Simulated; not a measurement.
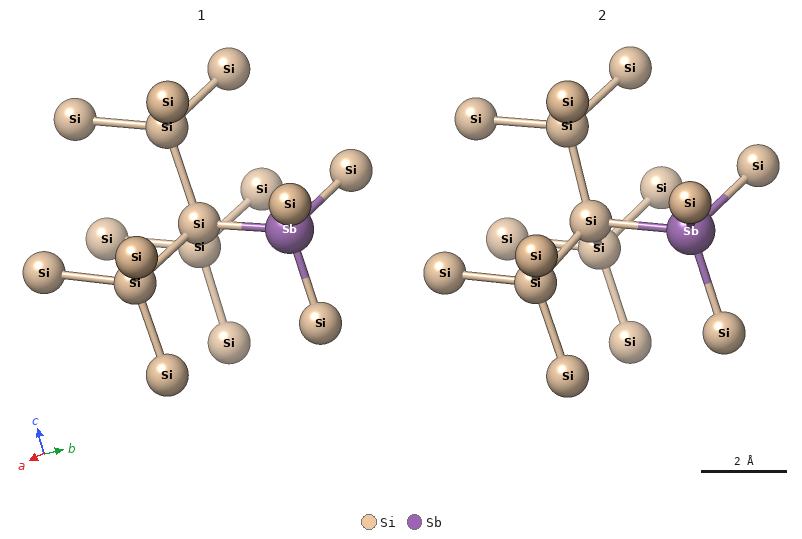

Two geometries of a defect cell of composition Si127Sb, drawn at one scale. One is the start of a relaxation, the other its converged end. The picture is a ball-and-stick view of the atoms within 4.2 Å of the atom that moves most (axes of the cell of the calculation (origin shifted)), seen slightly off an axis.

These are results of DFT, PBEsol, PAW, plane waves, not measurements. Set-up: plane-wave cutoff 420 eV; k-point mesh 1 × 1 × 1; mesh shifted by (0.25, 0.25, 0.25); collinear spin; atoms relaxed in a fixed cell; force threshold 0.03 eV/Å; at most 80 steps.

> Which geometry has the lower energy?

Structure 2 is the relaxed one. The atoms of the start lie slightly off their symmetric places, so part of the fall in energy undoes that. The largest move is that of a Si atom, 0.26 Å roughly along [1 −3 1]. Largest moves by element: Si 0.26 Å, Sb 0.04 Å. The lattice vectors keep their values. Some distances before and after: Sb–Si 2.308 → 2.561 Å, Sb–Si 2.331 → 2.568 Å, Sb–Si 2.356 → 2.561 Å, Si–Si 2.411 → 2.334 Å. Bond angles that change, for instance: Si–Si–Si 110.9° → 103.8°, Si–Si–Sb 111.6° → 105.1°, Si–Si–Si 107.2° → 113.6°. After 3 geometry steps the energy has fallen by 2.376 eV per cell of the calculation. The largest force component goes from 2.6 to 0.013 eV/Å. The program noted that the starting moments weren't kept. The run may lie on a higher electronic state than the lowest, so the end point isn't shown to be the ground-state structure.

Cost: the PBEsol relaxation behind this (128 atoms in its input) needed 27 s of wall time on one NVIDIA GB300 GPU, with 8 threads of Arm Neoverse V2. Command: `dft run in.yaml --threads 8 --pin off --max-ram 118750MiB --runs-dir r --events-out ev --progress --plain --backend cuda --devices 0,`. The host was shared, and the program was a development build.
